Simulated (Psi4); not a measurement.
**WSClOF (SMILES [O]=[W]([F])(=[S])[Cl]): methods side by side**

WSClOF: 5 atoms, total charge 0, spin state singlet. As SMILES, `[O]=[W]([F])(=[S])[Cl]`. Geometry: optimised at PBE0/def2-TZVP.

Each level gives the HOMO–LUMO gap (eV). The values are calculated.

| level | kind | program | value (eV) | CPU time |
| --- | --- | --- | --- | --- |
| PBE-D4/def2-TZVPP (density fitting, core potential) | GGA | Psi4 | 3.09 | 63 s |
| r2SCAN-D4/def2-TZVPP (density fitting, core potential) | meta-GGA | Psi4 | 3.42 | 2.5 min |
| B3LYP-D4/def2-TZVPP (density fitting, core potential) | global hybrid | Psi4 | 4.59 | 65 s |
| PBE0-D4/def2-TZVPP (density fitting, core potential) | global hybrid | Psi4 | 5.03 | 59 s |
| wB97M-V/def2-TZVPP (density fitting, core potential) | range-separated hybrid | Psi4 | 9.20 | 3.1 min |

The values span 3.09 to 9.20 eV. Orbital gaps aren't excitation energies; they tend to grow with the share of exact exchange. CPU times are rough (shared hosts).

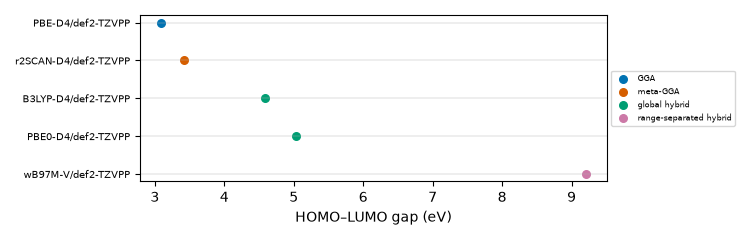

The values of the table, level by level.

Hardware for the timed runs behind this: 2 threads of AMD EPYC 7R43 (Zen 3). The machines were shared with other jobs.
